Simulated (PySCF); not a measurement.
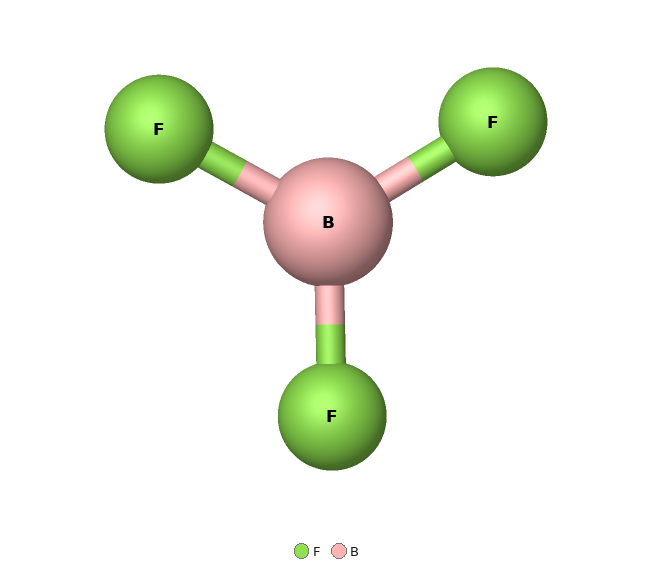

Computed geometry: PBE0-D3(BJ)/def2-SVP optimisation. No frequency run is at hand to confirm it as a minimum. Level of theory: PBE0/def2-SVPD, gas phase (PySCF 2.14.0). Excitations: vertical, linear response.

Predict the main results.

The species is BF3 (`FB(F)F`).
- HOMO energy (Kohn–Sham orbital): −12.40 eV
- LUMO energy (Kohn–Sham orbital): 0.01 eV
- HOMO–LUMO gap: 12.41 eV
- mean static polarisability: 15.7 bohr³
- lowest vertical singlet excitation: 10.74 eV
- its oscillator strength: 0.000
- brightest of the 10 lowest singlets: 12.61 eV
- its oscillator strength: 0.18

Time and hardware: the TDDFT PBE0/def2-SVPD run behind this (4 atoms in its input) took 14 s on one thread of Arm Neoverse V2, with a peak memory of 0.36 GiB. The host was shared with other jobs, which can slow a run.
